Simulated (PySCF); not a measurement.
# doublet GeH3Cl+: levels of theory compared

We compute a comparison of 6 runs (UHF/STO-3G, UHF/3-21G, U-wB97M-V/def2-TZVP, U-wB97X/def2-TZVP, UBHLYP/def2-TZVP, UCAM-B3LYP/def2-TZVP) of doublet GeH3Cl+. Input form: a Python script.

The calculation is run with PySCF 2.14.0.

1 further run of the same task is left out (it didn't finish). Runs told in other sessions of the task aren't counted.

### Step 1. The structure to begin with

GeH3Cl+: 5 atoms, total charge +1, spin state doublet. SMILES of the parent species: `[Cl][GeH3]`. The shape is that of a PBE0-D4/def2-TZVP optimisation. That shape belongs to the parent species and isn't relaxed for this state.

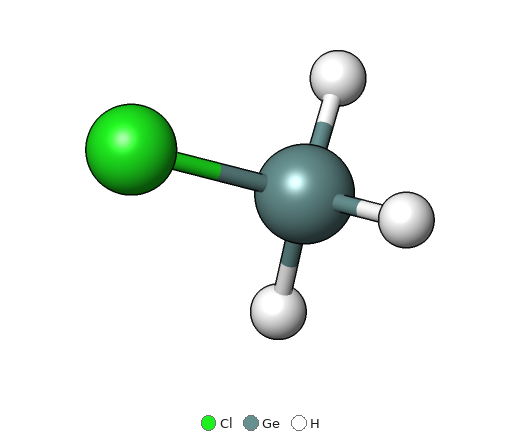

Viewed from a chosen angle; chlorine green, germanium teal, hydrogen white.

### Step 2. The energy at UHF/STO-3G (run 1)

Input file calc.py:

```python
from pyscf import gto, scf

molecule = gto.Mole()
molecule.atom = '''
Cl    -1.875800    -0.025100     0.641300
Ge     0.161800    -0.013900    -0.060600
H      0.160400     0.656200    -1.438100
H      0.619000    -1.473700    -0.140600
H      0.984500     0.782900     0.956700
'''
molecule.verbose = 3
molecule.charge = 1
molecule.basis = 'sto-3g'
molecule.max_memory = 1860
molecule.spin = 1
molecule.build()

mf = scf.UHF(molecule)
mf.conv_tol = 1e-10
mf.kernel()
if not mf.converged:
    mf = mf.newton().run(mf.mo_coeff, mf.mo_occ)

etot = mf.e_tot
print(f'total energy: {etot:.8f} hartree')
```

The run is started by

```bash
OMP_NUM_THREADS=1 python calc.py
```

The log of the run:

```text
converged SCF energy = -2507.80120272488  <S^2> = 0.75255064  2S+1 = 2.002549
total energy: -2507.80120272 hartree
```

It took 0.56 s on 1 thread of Arm Neoverse V2, shared host; peak memory 0.097 GiB.

### Step 3. A single-point energy at UHF/3-21G (run 2)

Input file run.py:

```python
from pyscf import gto, scf

mol = gto.M(
    atom=[
    ('Cl', (-1.875800, -0.025100, 0.641300)),
    ('Ge', (0.161800, -0.013900, -0.060600)),
    ('H', (0.160400, 0.656200, -1.438100)),
    ('H', (0.619000, -1.473700, -0.140600)),
    ('H', (0.984500, 0.782900, 0.956700)),
],
    basis='3-21g',
    spin=1,
    charge=1,
    max_memory=1860,
    verbose=3,
)

mf = scf.UHF(mol)
mf.conv_tol = 1e-10
mf.kernel()
if not mf.converged:
    mf = mf.newton().run(mf.mo_coeff, mf.mo_occ)

e_tot = mf.e_tot
print('E(%s) = %.9f' % ('HF', e_tot))
```

The run is started by

```bash
OMP_NUM_THREADS=1 python run.py
```

The log of the run:

```text
converged SCF energy = -2524.00035474483  <S^2> = 0.75454915  2S+1 = 2.004544
E(HF) = -2524.000354745
```

Run time: 0.62 s. Hardware: 1 thread of Arm Neoverse V2, shared host; peak memory 0.1 GiB.

Runs 3 to 5 aren't shown in full; the table further down has their settings and results.

### Step 4. A single-point energy at UCAM-B3LYP/def2-TZVP (run 6)

Input file calc.py:

```python
from pyscf import gto, dft

mol = gto.Mole()
mol.atom = '''
Cl    -3.544748    -0.047432     1.211881
Ge     0.305758    -0.026267    -0.114517
H      0.303112     1.240038    -2.717615
H      1.169740    -2.784889    -0.265695
H      1.860435     1.479467     1.807901
'''
mol.basis = 'def2-tzvp'
mol.spin = 1
mol.unit = 'bohr'
mol.max_memory = 1860
mol.verbose = 3
mol.charge = 1
mol.build()

mf = dft.UKS(mol)
mf.xc = 'cam-b3lyp'
mf.conv_tol = 1e-10
mf.grids.level = 5
mf.kernel()
if not mf.converged:
    mf = mf.newton().run(mf.mo_coeff, mf.mo_occ)

energy = mf.e_tot
print('E(%s) = %.9f' % ('CAM-B3LYP', energy))
```

The run is started by

```bash
OMP_NUM_THREADS=1 python calc.py
```

The log of the run:

```text
WARN: HOMO -0.354187709549477 >= LUMO -0.354187709549478

converged SCF energy = -2538.76653643064  <S^2> = 0.75859992  2S+1 = 2.0085815
E(CAM-B3LYP) = -2538.766536431
```

Run time: 2.2 min. Hardware: 1 thread of Arm Neoverse V2, shared host; peak memory 0.54 GiB.

### Step 5. The series

| run | level | integration grid | nlc grid | energy (Eh) | HOMO energy (eV) | LUMO energy (eV) | ⟨S²⟩ | wall time |
| --- | --- | --- | --- | --- | --- | --- | --- | --- |
| 1 | UHF/STO-3G | – | – | -2507.801203 | -18.05 | -8.23 | 0.753 | 0.56 s |
| 2 | UHF/3-21G | – | – | -2524.000355 | -18.79 | -9.44 | 0.755 | 0.62 s |
| 3 | U-wB97M-V/def2-TZVP | 5 | 1 | -2538.480876 | -17.77 | -11.68 | 0.756 | 4.3 min |
| 4 | U-wB97X/def2-TZVP | 5 | – | -2538.674002 | -17.95 | -11.61 | 0.758 | 54 s |
| 5 | UBHLYP/def2-TZVP | 5 | – | -2538.614760 | -16.74 | -12.57 | 0.760 | 34 s |
| 6 | UCAM-B3LYP/def2-TZVP | 5 | – | -2538.766536 | -16.92 | -12.54 | 0.759 | 2.2 min |

### Step 6. Results

| quantity | value |
| --- | --- |
| run 6: total energy | -2538.76654 Eh |
| run 6: HOMO energy (highest over α and β) | -16.92 eV |
| run 6: LUMO energy (lowest over α and β) | -12.54 eV |
| run 6: ⟨S²⟩ | 0.759 |

Totals of different functionals can't be ranked against each other. In run 1 the basis is minimal, so the values are rough. All runs together took 7.9 min, the longest 4.3 min.
